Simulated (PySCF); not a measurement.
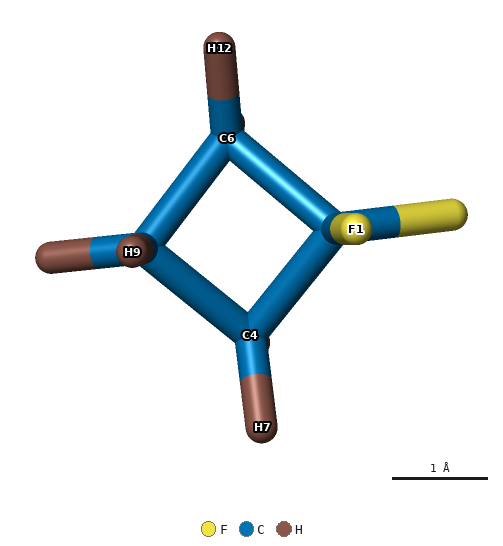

*The input geometry (stick view, seen at a tilt; atoms are numbered from 1 in the order of the input).*

# C4H6F2: NMR shielding calculation

System: C4H6F2, SMILES FC1(F)CCC1.
Method: GIAO PBE0/pcSseg-1 NMR shielding, non-relativistic, IEF-PCM chloroform (PySCF 2.14.0).

The geometry comes from this level: GFN2-xTB, coordinate held. Figures and captions count atoms from 1; the log counts them from 0 in places.

Input:
```
{"job": {"kind": "nmr", "xc": "PBE0", "basis": "pcSseg-1", "solvent": "chloroform", "every": 1, "pop": false}, "charge": 0, "multiplicity": 1}
F      1.541293    -0.066083    -1.224642
C      1.012047    -0.018039     0.014206
F      2.075919    -0.036090     0.862556
C     -0.055131     1.051364     0.205974
C     -0.975642     0.021388    -0.473907
C     -0.141920    -1.046543     0.247170
H      0.107360     2.009985    -0.285534
H     -0.278562     1.193468     1.256115
H     -0.830547    -0.005385    -1.548220
H     -2.037001     0.069831    -0.236906
H     -0.368543    -1.135609     1.301371
H     -0.033051    -2.024803    -0.215967
```

The first line tells a small driver script what to run in PySCF; the rest is the geometry in Å.

Launch command:
```bash
OMP_NUM_THREADS=1 python <driver script> task.json out
```

The program's output:
```
coarse grid: 10240 points
cycle   1  E = -355.1545196999  dE =  8.519e-01  |g| = 6.825e-01  |ddm| = 2.960e+00
cycle   2  E = -355.0991589112  dE =  5.536e-02  |g| = 9.303e-01  |ddm| = 8.245e-01
cycle   3  E = -355.2351775596  dE = -1.360e-01  |g| = 5.913e-02  |ddm| = 4.774e-01
cycle   4  E = -355.2357266659  dE = -5.491e-04  |g| = 3.247e-02  |ddm| = 6.321e-02
cycle   5  E = -355.2359585290  dE = -2.319e-04  |g| = 3.459e-03  |ddm| = 2.535e-02
cycle   6  E = -355.2359607237  dE = -2.195e-06  |g| = 1.447e-03  |ddm| = 3.608e-03
final grid: 100272 points
cycle   7  E = -355.2855824146  dE = -3.967e-05  |g| = 8.075e-03  |ddm| = 2.933e-02
cycle   8  E = -355.2855710500  dE =  1.136e-05  |g| = 1.142e-02  |ddm| = 1.351e-02
cycle   9  E = -355.2855966200  dE = -2.557e-05  |g| = 7.411e-04  |ddm| = 7.456e-03
cycle  10  E = -355.2855967093  dE = -8.931e-08  |g| = 2.465e-04  |ddm| = 6.094e-04
cycle  11  E = -355.2855967194  dE = -1.018e-08  |g| = 3.596e-05  |ddm| = 1.565e-04
cycle  12  E = -355.2855967197  dE = -2.271e-10  |g| = 1.334e-05  |ddm| = 3.278e-05
```

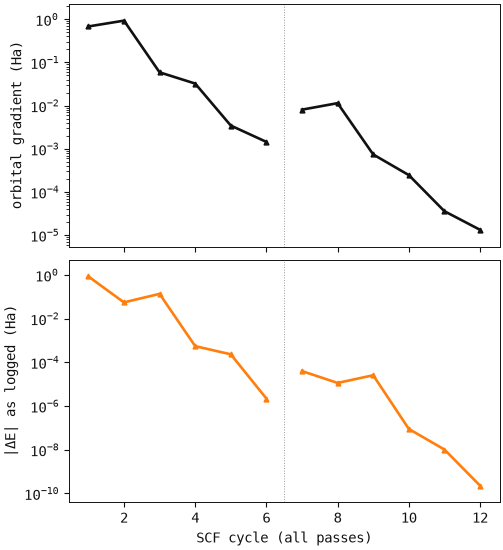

*Convergence of the self-consistent field: orbital gradient and size of the energy change against the SCF cycle. The dotted line marks the change from a coarse to the final integration grid.*

The first 6 cycles use a coarse grid, the final grid takes over at cycle 7, and the field converges after 12 cycles in all.

```
converged SCF energy = -355.2855967197

GIAO shielding tensors (ppm)
atom      isotropic    diamagn.    paramagn.     s11        s22        s33       span
  0 F      334.753     473.858    -139.105    250.851    363.508    389.900    139.048
  1 C       59.367     242.718    -183.352     40.808     49.347     87.944     47.136
  2 F      270.172     473.143    -202.971    183.135    291.929    335.452    152.317
  3 C      146.244     251.699    -105.455    129.982    145.080    163.670     33.688
  4 C      171.063     249.390     -78.327    152.500    173.218    187.470     34.970
  5 C      143.611     251.819    -108.207    126.594    141.185    163.055     36.461
  6 H       29.341      29.584      -0.242     25.720     26.136     36.168     10.449
  7 H       29.236      30.418      -1.182     26.717     27.326     33.664      6.948
  8 H       29.990      30.526      -0.537     25.496     29.188     35.284      9.788
  9 H       29.911      29.468       0.443     25.733     26.700     37.301     11.568
 10 H       29.240      30.505      -1.264     26.764     27.357     33.600      6.836
 11 H       29.310      29.739      -0.429     25.770     26.152     36.007     10.237
```

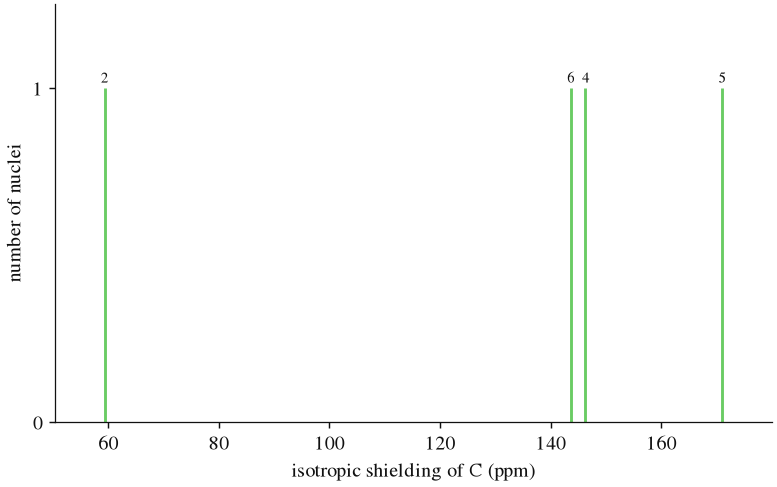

*Isotropic shieldings of the carbon nuclei in this fixed geometry, labelled by atom number; shielding grows to the right, so chemical shift grows to the left.*

The least shielded is C2 (59.4 ppm), the most shielded C5 (171.1 ppm).

Summary:

- outcome: converged
- total energy: −355.285597 hartree
- HOMO: −8.69 eV
- LUMO: 1.71 eV
- dipole moment: 2.73 D
- isotropic shielding, F: 270.2 to 334.8 ppm
- isotropic shielding, C: 59.4 to 171.1 ppm
- isotropic shielding, H: 29.2 to 30.0 ppm
- hardware: 1 CPU thread, shared host
- wall time: 16 s
- peak memory: 0.69 GiB

Hardware used: one thread of Arm Neoverse N1. The machine was shared with other jobs.
